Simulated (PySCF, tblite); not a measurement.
**C7H5NO: a rotation path, then NMR shifts on frames**

Aim: move C7H5NO (`C#C/C=C1C=C/1NC=O`) away from its starting geometry and see how NMR shifts follow the geometry.

The runs use tblite 0.8.0 and PySCF 2.14.0, with density-fitted response routines of our own; the level of theory stands in each step. All values are computed, except where a source is named. Atoms count from 0, in the outputs and in this text.

### Step 1. The molecule as given

14 atoms, charge 0, multiplicity 1; geometry from: GFN2-xTB.

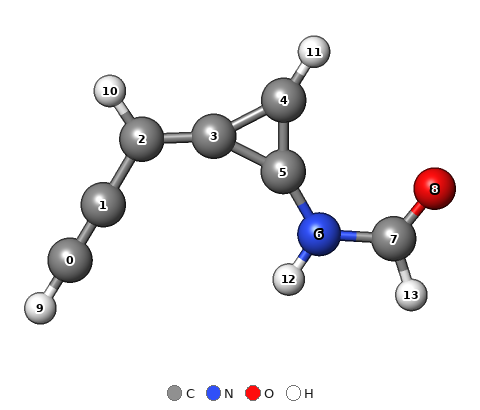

The starting geometry (carbon grey, nitrogen blue, oxygen red, hydrogen white), atoms numbered.

### Step 2. A band between two rotamers with GFN2-xTB

Job settings and geometry (Å):

```
{"job": {"kind": "neb", "xc": "GFN2-xTB", "basis": "xTB", "atoms": [3, 5, 6, 7], "turn": 180}, "charge": 0, "multiplicity": 1}
C      2.950087    -1.588402    -0.680433
C      2.505497    -0.622150    -0.121458
C      1.992720     0.514219     0.538217
C      0.696543     0.784582     0.568105
C     -0.468384     1.560801     0.932578
C     -0.661701     0.454070     0.212642
N     -1.490647    -0.405970    -0.419983
C     -2.852342    -0.241285    -0.465431
O     -3.453313     0.663622     0.039179
H      3.351767    -2.427652    -1.164059
H      2.707765     1.162543     1.024950
H     -0.880826     2.406886     1.423133
H     -1.065988    -1.203245    -0.876132
H     -3.331859    -1.058492    -1.033473
```

Level: GFN2-xTB climbing-image nudged elastic band, gas phase.

The run is started by

```console
OMP_NUM_THREADS=1 python probes_run.py task.json out
```

This one command runs all jobs of the session in turn.

What it wrote:

```text
image   E - E0 / eV
  0      -0.0000
  1       0.0418
  2       0.1593
  3       0.3164
  4       0.4281
  5       0.3776
  6       0.2482
  7       0.1689
  8       0.1352
```

The final band, with the dihedral C3–C5–N6–C7:

| image | dihedral (°) | energy (eV) | energy (kcal/mol) |
| --- | --- | --- | --- |
| 0 | -180 | 0.000 | 0.0 |
| 1 | -156 | 0.042 | 1.0 |
| 2 | -131 | 0.159 | 3.7 |
| 3 | -106 | 0.316 | 7.3 |
| 4 | -81 | 0.428 | 9.9 |
| 5 | -63 | 0.378 | 8.7 |
| 6 | -42 | 0.248 | 5.7 |
| 7 | -19 | 0.169 | 3.9 |
| 8 | 0 | 0.135 | 3.1 |

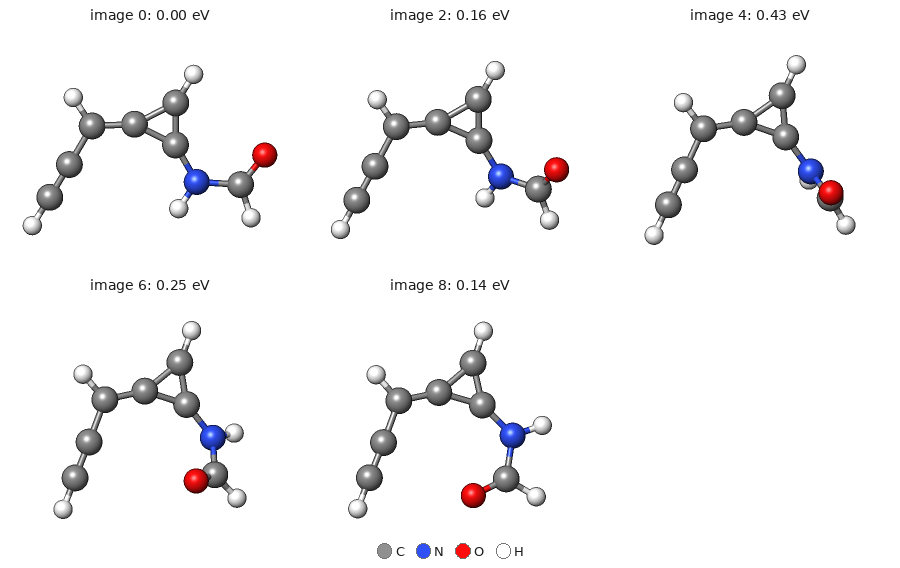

Images along the band.

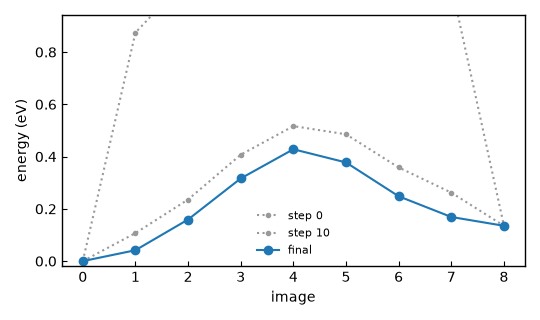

Energy along the band, early and final.

### Step 3. Shielding tensors: image 0, PBE0/pcSseg-1

Job settings and geometry (Å):

```
{"job": {"kind": "nmr", "xc": "PBE0", "basis": "pcSseg-1", "pop": false}, "charge": 0, "multiplicity": 1}
C      2.950100    -1.588400    -0.680400
C      2.505500    -0.622200    -0.121500
C      1.992700     0.514200     0.538200
C      0.696500     0.784600     0.568100
C     -0.468400     1.560800     0.932600
C     -0.661700     0.454100     0.212600
N     -1.490600    -0.406000    -0.420000
C     -2.852300    -0.241300    -0.465400
O     -3.453300     0.663600     0.039200
H      3.351800    -2.427700    -1.164100
H      2.707800     1.162500     1.025000
H     -0.880800     2.406900     1.423100
H     -1.066000    -1.203200    -0.876100
H     -3.331900    -1.058500    -1.033500
```

Level: GIAO PBE0/pcSseg-1 NMR shielding, non-relativistic, gas phase.

What it wrote:

```text
coarse grid: 12856 points
cycle   1  E = -398.8106368345  dE =  1.988e+00  |g| = 8.920e-01  |ddm| = 3.837e+00
cycle   2  E = -398.2246903719  dE =  5.859e-01  |g| = 1.918e+00  |ddm| = 2.478e+00
cycle   3  E = -398.9800395373  dE = -7.553e-01  |g| = 1.874e-01  |ddm| = 1.804e+00
cycle   4  E = -398.9868762814  dE = -6.837e-03  |g| = 8.989e-02  |ddm| = 2.810e-01
cycle   5  E = -398.9885377778  dE = -1.661e-03  |g| = 3.813e-02  |ddm| = 1.154e-01
cycle   6  E = -398.9888966439  dE = -3.589e-04  |g| = 7.047e-03  |ddm| = 4.127e-02
cycle   7  E = -398.9889066718  dE = -1.003e-05  |g| = 3.229e-03  |ddm| = 8.020e-03
cycle   8  E = -398.9889087866  dE = -2.115e-06  |g| = 1.105e-03  |ddm| = 3.106e-03
final grid: 127520 points
cycle   9  E = -399.0525636045  dE = -1.726e-05  |g| = 1.174e-02  |ddm| = 5.130e-02
cycle  10  E = -399.0524897199  dE =  7.388e-05  |g| = 2.286e-02  |ddm| = 2.438e-02
cycle  11  E = -399.0525908084  dE = -1.011e-04  |g| = 2.095e-03  |ddm| = 1.654e-02
cycle  12  E = -399.0525918027  dE = -9.943e-07  |g| = 4.194e-04  |ddm| = 2.046e-03
cycle  13  E = -399.0525918402  dE = -3.753e-08  |g| = 1.730e-04  |ddm| = 5.663e-04
cycle  14  E = -399.0525918472  dE = -6.982e-09  |g| = 5.173e-05  |ddm| = 1.700e-04
cycle  15  E = -399.0525918478  dE = -5.801e-10  |g| = 1.898e-05  |ddm| = 4.997e-05
converged SCF energy = -399.0525918478

GIAO shielding tensors (ppm)
atom      isotropic    diamagn.    paramagn.     s11        s22        s33       span
  0 C      106.719     259.971    -153.252     37.862     66.024    216.272    178.410
  1 C       98.805     257.287    -158.482     -3.020      4.036    295.399    298.419
  2 C      126.150     255.026    -128.876     71.846    136.080    170.525     98.678
  3 C       59.011     251.904    -192.893    -69.235     45.305    200.963    270.197
  4 C       74.549     256.615    -182.066     -7.027     48.626    182.049    189.076
  5 C       48.088     253.202    -205.113    -60.000     33.008    171.256    231.256
  6 N      112.344     331.050    -218.706    -17.303    168.162    186.175    203.477
  7 C       27.146     241.208    -214.062    -75.274     65.780     90.932    166.205
  8 O     -151.838     398.047    -549.886   -519.649   -282.794    346.927    866.576
  9 H       29.400      35.000      -5.600     25.173     25.577     37.450     12.277
 10 H       27.240      27.429      -0.189     22.098     28.824     30.798      8.699
 11 H       24.660      33.977      -9.317     23.507     24.247     26.226      2.719
 12 H       24.075      35.917     -11.843     19.424     25.795     27.004      7.580
 13 H       23.304      24.558      -1.254     19.230     23.463     27.218      7.987
```

Run time: 34 s. Hardware: 1 thread of Arm Neoverse N1, shared host; peak memory 0.8 GiB.

Shifts follow as δ = σ(reference) − σ, with reference shieldings (ppm) from runs at the same level and on the same kind of geometry: ¹H TMS 31.72, ¹³C TMS 186.9, ¹⁵N NH3 267.7, ¹⁷O H2O 336.1. The references are single molecules in the gas phase, so shifts against H2O, NH3, PH3, H3PO4 or CFCl3 are not on the usual liquid scales and can be off by tens of ppm. Each atom is listed at this fixed geometry, with no averaging over motion; a spectrum would average atoms that exchange fast.

| atoms | environment | σ (ppm) | δ (ppm) |
| --- | --- | --- | --- |
| C7 | amide carbonyl carbon | 27.1 | 159.8 |
| C5 | alkene carbon bearing nitrogen | 48.1 | 138.8 |
| C3 | fully substituted alkene carbon | 59.0 | 127.9 |
| C4 | β carbon of an enol-ether or enamine type C=C | 74.5 | 112.4 |
| C1 | alkyne carbon | 98.8 | 88.1 |
| C0 | terminal alkyne carbon | 106.7 | 80.2 |
| C2 | alkene CH | 126.2 | 60.8 |
| H13 | hydrogen on an amide carbonyl carbon | 23.30 | 8.41 |
| H12 | hydrogen on an amide-type nitrogen | 24.07 | 7.64 |
| H11 | hydrogen on a β carbon of an enol-ether or enamine type C=C | 24.66 | 7.06 |
| H10 | hydrogen on an alkene CH | 27.24 | 4.48 |
| H9 | hydrogen on a terminal alkyne carbon | 29.40 | 2.32 |
| N6 | amide-type nitrogen | 112.3 | 155.4 |
| O8 | amide-type carbonyl oxygen | -151.8 | 487.9 |

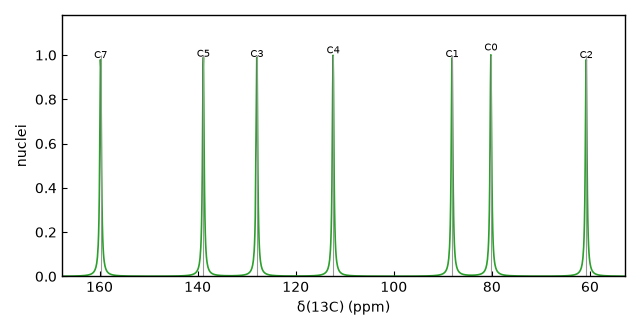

¹³C lines at the computed shifts, without couplings. Lines are broadened to a width of 0.40 ppm (Lorentzian).

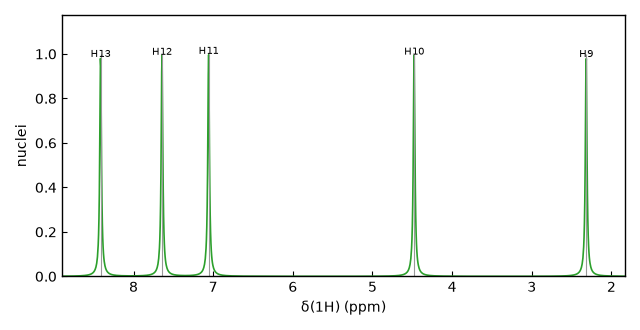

¹H lines at the computed shifts, without couplings. Lines are broadened to a width of 0.02 ppm (Lorentzian).

Ring of atoms C3, C4, C5: NICS(0) -26.8, NICS(1) -8.1, NICS(1)zz -11.8 ppm (means of both faces).

In rings of three or four atoms NICS is ruled by the nearby σ bonds, so it says little on aromaticity.

### Step 4. NMR shieldings: image 2, PBE0/pcSseg-1

Job settings and geometry (Å):

```
{"job": {"kind": "nmr", "xc": "PBE0", "basis": "pcSseg-1", "pop": false}, "charge": 0, "multiplicity": 1}
C      2.841000    -1.487000    -0.887700
C      2.430400    -0.560800    -0.242200
C      1.954100     0.548600     0.488000
C      0.664900     0.735200     0.718500
C     -0.481700     1.503200     1.165900
C     -0.717500     0.350600     0.543800
N     -1.582200    -0.555600     0.007500
C     -2.677200    -0.199500    -0.733200
O     -3.023400     0.924400    -0.960800
H      3.216600    -2.290300    -1.447200
H      2.692200     1.253900     0.843800
H     -0.853400     2.387000     1.623000
H     -1.264600    -1.515600    -0.024700
H     -3.199800    -1.094600    -1.117000
```

Level: GIAO PBE0/pcSseg-1 NMR shielding, non-relativistic, gas phase.

What it wrote:

```text
coarse grid: 12856 points
cycle   1  E = -398.8002987868  dE =  1.985e+00  |g| = 8.957e-01  |ddm| = 3.821e+00
cycle   2  E = -398.1914509233  dE =  6.088e-01  |g| = 1.943e+00  |ddm| = 2.520e+00
cycle   3  E = -398.9707293737  dE = -7.793e-01  |g| = 1.924e-01  |ddm| = 1.852e+00
cycle   4  E = -398.9777744786  dE = -7.045e-03  |g| = 9.500e-02  |ddm| = 2.919e-01
cycle   5  E = -398.9796399434  dE = -1.865e-03  |g| = 3.875e-02  |ddm| = 1.194e-01
cycle   6  E = -398.9800039623  dE = -3.640e-04  |g| = 7.352e-03  |ddm| = 4.063e-02
cycle   7  E = -398.9800149606  dE = -1.100e-05  |g| = 3.231e-03  |ddm| = 8.201e-03
cycle   8  E = -398.9800170506  dE = -2.090e-06  |g| = 1.119e-03  |ddm| = 3.144e-03
final grid: 127520 points
cycle   9  E = -399.0439083099  dE = -1.805e-05  |g| = 1.159e-02  |ddm| = 4.794e-02
cycle  10  E = -399.0438358102  dE =  7.250e-05  |g| = 2.260e-02  |ddm| = 2.373e-02
cycle  11  E = -399.0439348957  dE = -9.909e-05  |g| = 2.109e-03  |ddm| = 1.608e-02
cycle  12  E = -399.0439359080  dE = -1.012e-06  |g| = 4.125e-04  |ddm| = 2.112e-03
cycle  13  E = -399.0439359440  dE = -3.600e-08  |g| = 1.696e-04  |ddm| = 5.455e-04
cycle  14  E = -399.0439359507  dE = -6.739e-09  |g| = 4.758e-05  |ddm| = 1.720e-04
cycle  15  E = -399.0439359512  dE = -4.754e-10  |g| = 1.964e-05  |ddm| = 4.735e-05
converged SCF energy = -399.0439359512

GIAO shielding tensors (ppm)
atom      isotropic    diamagn.    paramagn.     s11        s22        s33       span
  0 C      106.576     260.006    -153.430     37.682     64.607    217.439    179.756
  1 C       99.313     257.628    -158.315     -2.237      4.686    295.490    297.728
  2 C      124.008     255.494    -131.486     67.657    133.980    170.386    102.729
  3 C       53.695     254.382    -200.687    -70.370     33.644    197.812    268.183
  4 C       63.178     257.553    -194.375    -29.536     37.216    181.856    211.392
  5 C       44.079     250.761    -206.683    -60.816     31.460    161.593    222.409
  6 N      120.486     332.073    -211.587      2.718    154.289    204.450    201.732
  7 C       27.745     241.787    -214.042    -74.781     66.357     91.659    166.440
  8 O     -139.344     398.798    -538.142   -496.698   -266.647    345.313    842.011
  9 H       29.434      35.083      -5.650     25.171     25.606     37.524     12.352
 10 H       27.152      27.536      -0.384     22.194     28.645     30.616      8.422
 11 H       24.357      33.707      -9.349     23.194     24.222     25.656      2.462
 12 H       24.825      35.450     -10.625     20.788     25.621     28.067      7.278
 13 H       23.403      24.882      -1.479     19.711     23.298     27.200      7.489
```

It took 34 s on 1 thread of Arm Neoverse N1, shared host; peak memory 0.81 GiB.

In short: δ C7 159.2, C5 142.8, C3 133.2, C4 123.7, H13 8.31, H11 7.36 ppm.

(Continued in part 2 of 2.)
